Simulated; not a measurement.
**Be₃H₈: density, localisation and related maps**

Input file:

```
crystal:
  lattice:
    - [4.155814259, 0.0, 0.0]
    - [-2.0779071295, 3.5990407217, 0.0]
    - [0.0, 0.0, 4.7524096112]
  atoms:
    - { symbol: Be, position: [0.0, 0.0, 0.5] }
    - { symbol: Be, position: [0.3333333333, 0.6666666667, 0.4314712666] }
    - { symbol: Be, position: [0.6666666667, 0.3333333333, 0.5685287334] }
    - { symbol: H, position: [0.1795826953, 0.8204173047, 0.6769893529] }
    - { symbol: H, position: [0.1795826953, 0.3591653906, 0.6769893529] }
    - { symbol: H, position: [0.6408346094, 0.8204173047, 0.6769893529] }
    - { symbol: H, position: [0.8204173047, 0.1795826953, 0.3230106471] }
    - { symbol: H, position: [0.3591653906, 0.1795826953, 0.3230106471] }
    - { symbol: H, position: [0.8204173047, 0.6408346094, 0.3230106471] }
    - { symbol: H, position: [0.3333333333, 0.6666666667, 0.1371731776] }
    - { symbol: H, position: [0.6666666667, 0.3333333333, 0.8628268224] }
basis:
  ecutwfc: 420
kpoints:
  mp_grid: { grid: [12, 12, 8] }
hamiltonian:
  xc: pbe
scf:
  occupations: { method: gaussian, width: 0.1 }
output:
  forces: true
  stress: true
  eigenvalues: true
  write_density: true
  write_potential: true
  elf: true
  volumetric_format: npy
relax:
  adjacent_minimum: "off"
  f_tol: 0.01
  max_steps: 80
  cell: { stress_tol: 0.05 }
```

Run with:

```sh
dft run input.yaml --threads 1 --pin off --max-ram 2560MiB --backend cpu --events-out ev --progress --plain --runs-dir out
```

Below, planes, directions and counts refer to the conventional cell (a = 4.15 Å, b = 4.15 Å, c = 4.72 Å, α = 90.00°, β = 90.00°, γ = 120.00°).

The fields are those of the run's last geometry, not of the input's.

Space group P-3m1; a structure generated by program, which may or may not match a known phase.

Method: DFT PBE, scalar-relativistic, plane waves, PAW.

The density is the valence pseudo-density of a PAW calculation; it isn't the true density close to the nuclei.

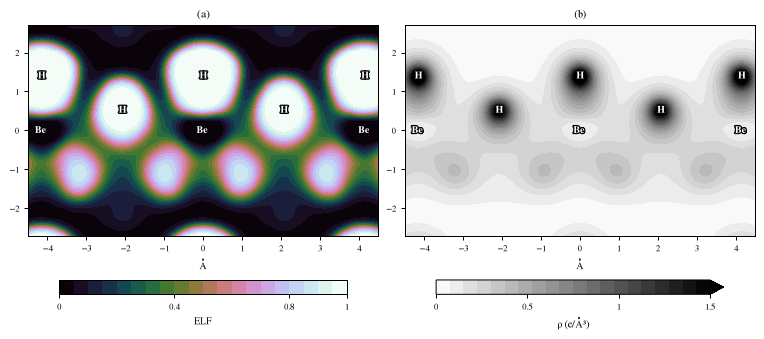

Figure 1. (a) electron localisation function; (b) valence charge density (pseudo) on the (100) plane of the conventional cell.

### Interpret the plot.

Atoms in the plane: Be and H.
Be–H (1.40 Å): ρ at the midpoint is about 0.56 e/Å³; the ELF is about 1 at the midpoint.
Between the atoms the lowest density in this plane is 0.02 e/Å³.

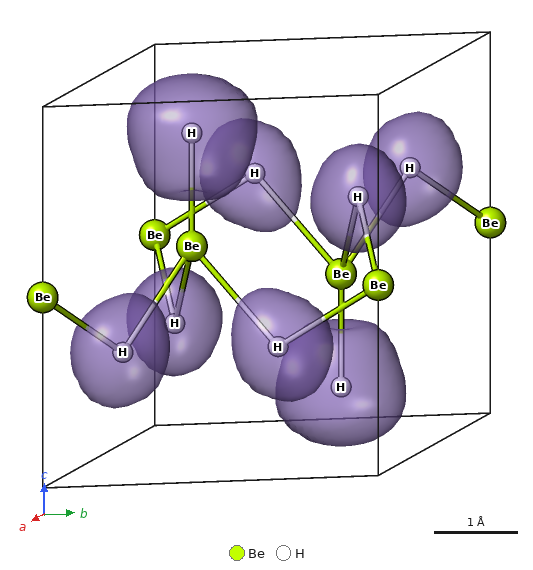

Figure 2. Isosurface of the ELF at 0.85 (purple), seen slightly off an axis. Only the valence region is drawn (cores and ρ < 0.01 e/Å³ removed). Sticks mark near contacts.

### What do the ELF domains correspond to?

The surface consists of eight regions around hydrogen nuclei, counted in one cell of 11 atoms. Regions shared between cells count once.


 Be–H (1.54 Å): the ELF climbs to about 1 towards the hydrogen.

### Does the calculation give a band gap?

It is metallic or semimetallic at this level of theory: no gap opens.

Cost: the PBE cell relaxation behind this (11 atoms in its input) took 60 s of wall time on one thread of Intel Xeon at 2.7 GHz, with a peak memory of 0.47 GiB. The host was shared with other jobs. The program was a development build.
